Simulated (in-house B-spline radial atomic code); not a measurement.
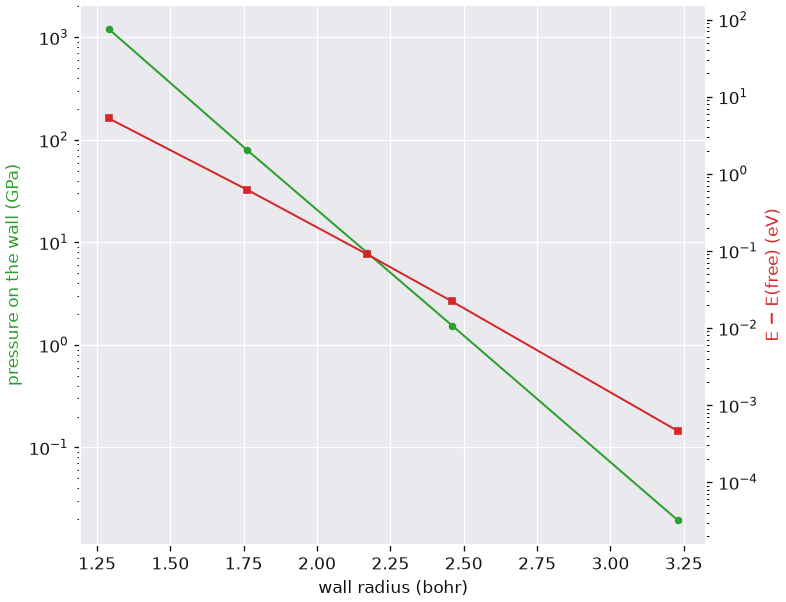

The lithium ion Li²⁺; electrons: 1s1 (high spin). It is put inside a hard spherical wall of varying radius. Method: non-relativistic PBE0, spin-polarised, spherical fractional occupations, point nucleus, hard spherical wall, basis-set limit; computed with an in-house B-spline radial code. The plot shows the pressure on the wall (left axis) and the energy above the free species (right axis).

### How do pressure and energy grow as the wall closes in?

The pressure grows from 0.019 GPa at 3.23 bohr through 7.9 GPa at 2.17 bohr to 1200 GPa at 1.29 bohr, and the energy above the free species from 0.000460 eV through 0.0905 eV to 5.22 eV. The pressure is −dE/dV with V = 4πR³/3.

Timing: 11 timed runs behind this took 0.01 to 0.08 s of wall time each (median 0.01 s), on one thread (processor not recorded).
